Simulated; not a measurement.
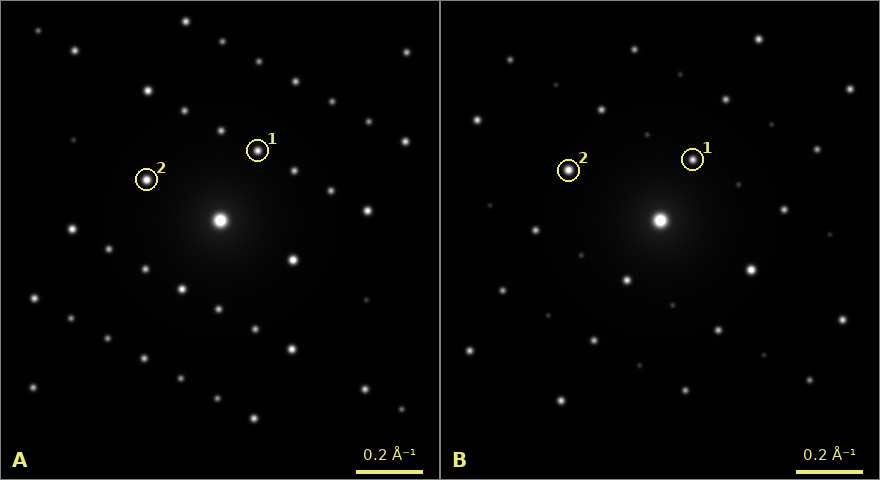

Kinematic electron diffraction patterns (300 kV, B = 0.5 Å², same scale) along [100] of the run's own cell, for the start and the end of one relaxation of YbBi with DFT PBE, scalar-relativistic, plane waves, PAW. k mesh 8×8×6. The start is a generated model structure, and the relaxation ends in the nearest stationary point of its symmetry, not necessarily the ground state. Spot 1 is 0 -1 0 and spot 2 is 0 0 -2 in both.

Start structure:

```
CELL_PARAMETERS angstrom
4.78151 0.00000 0.00000
-2.39075 4.14091 0.00000
0.00000 0.00000 7.83100
ATOMIC_POSITIONS crystal
Yb 0.66667 0.33333 0.00000
Yb 0.33333 0.66667 0.50000
Bi 0.66667 0.33333 0.62520
Bi 0.33333 0.66667 0.12520
```

Question: Which pattern belongs to the start structure, and which to the relaxed one?

Answer: A is the start: its cell gives d(1) = 4.141 Å, d(2) = 3.916 Å and an angle of 90.0°. B is the relaxed structure, with d(1) = 4.758 Å (+14.9 %), d(2) = 3.138 Å (-19.9 %) and 90.0°.

Question: Name reflections whose intensity changes strongly on relaxation.

Answer: 0 1 3 goes from 59 to 0.26 % of the strongest spot; 0 1 1 goes from 21 to 0.56 % of the strongest spot; 0 2 -1 goes from 9 to 0.38 % of the strongest spot.

Question: Summarise the relaxation behind the change.

Answer: The volume changed by +5.8 % to 41.00 Å³ an atom; with the mean shift removed, the atoms moved by up to 0.39 Å relative to the cell; the space group went from P6_3mc (No. 186) to P6_3/mmc (No. 194); the free energy fell by 430 meV an atom. Relaxed cell: a = 5.494 Å, b = 5.494 Å, c = 6.275 Å, α = 90.00°, β = 90.00°, γ = 120.00°.

The PBE cell relaxation behind this (4 atoms in its input) needed 13 min (wall time) on 2 threads of Arm Neoverse V2, with a peak memory of 0.75 GiB. Command: `dft run input.yaml --threads 2 --pin off --max-ram 2662MiB --backend cpu --events-out ev --progress --plain --runs-dir out`. The host was shared, so the time is rough. The program was a development build.
